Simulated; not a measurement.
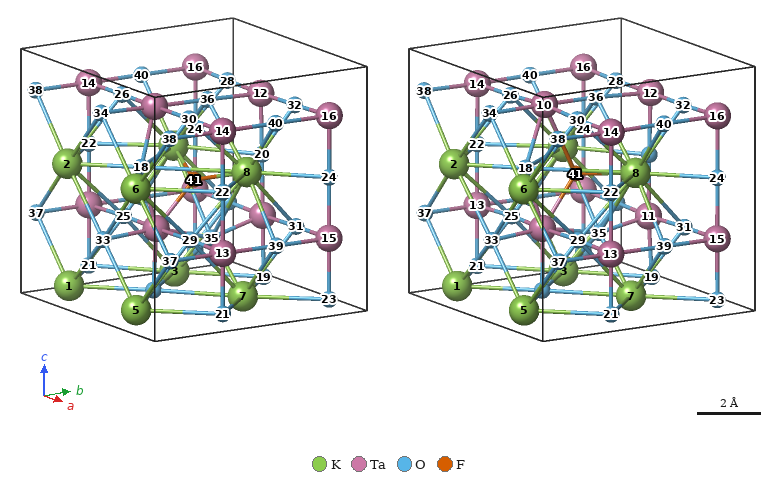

Two geometries of a defect cell of composition K₈Ta₈O₂₄F, drawn at one scale. One is the start of a relaxation, the other its converged end. A ball-and-stick model of the cell of the calculation (origin shifted), seen from a free direction.

Computed with an electronic-structure code, DFT, HSE06, PAW, plane waves. (plane-wave cutoff 420 eV; k-point mesh 1 × 1 × 1; mesh shifted by (0.25, 0.25, 0.25); collinear spin; atoms relaxed in a fixed cell; force threshold 0.03 eV/Å; at most 80 steps)

Which of the two is the end point?

The right one is the relaxed one. The F atom moves most: 0.34 Å along [0 −1 1]. By element the largest moves are F 0.34 Å, O 0.17 Å, Ta 0.09 Å, K 0.06 Å. The lattice vectors keep their values. Among the contacts that change: F–Ta 2.974 → 2.671 Å, K–O 3.381 → 3.204 Å, K–O 3.386 → 3.512 Å, O–Ta 1.983 → 2.108 Å. Bond angles that change, for instance: Ta–O–Ta 150.6° → 159.8°, O–Ta–O 76.8° → 84.1°, Ta–O–Ta 150.3° → 143.2°. The energy falls by 0.284 eV per cell of the calculation in 11 geometry steps. Largest force component: 0.33 eV/Å at the start, 0.01 eV/Å at the end. The run took 52 s on 1 × NVIDIA GB200 with 8 threads of Arm Neoverse-V2, peak memory 2.4 GiB.

Limits of the set-up: the periodic images lie only 8.0 Å apart, so the values are limited by the cell's size.
